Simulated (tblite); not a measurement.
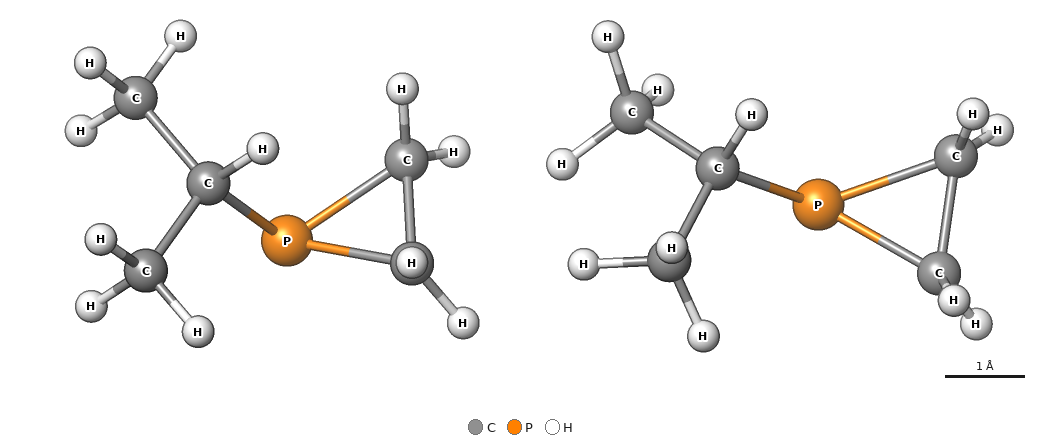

Two geometries of C₅H₁₁P, drawn at one scale. One is the start of a relaxation, the other its converged end. A ball-and-stick model, seen at a tilt.

Theory: GFN2-xTB geometry optimisation, gas phase in tblite. 

Q: Which of the two is the end point?

A: The left one is the relaxed one. The energy falls by 98.6 kJ/mol in 126 geometry steps. The largest move after the best rigid fit is that of an H atom, 1.13 Å. By element the largest moves are H 1.13 Å, P 0.52 Å, C 0.51 Å. Among the contacts that change: C–P 1.844 → 1.887 Å, C–P 1.878 → 1.842 Å, C–H 1.118 → 1.082 Å, C–C 1.495 → 1.526 Å. Among the angles between lasting bonds that change: C–P–C 121.3° → 99.1°, C–P–C 117.4° → 99.1°, C–C–H 113.1° → 118.1°. Groups turn about C–C by about 55°, C–C by about 45°, C–P by about 30°. The run took 1.1 s on 1 thread of Arm Neoverse N1 (shared host).
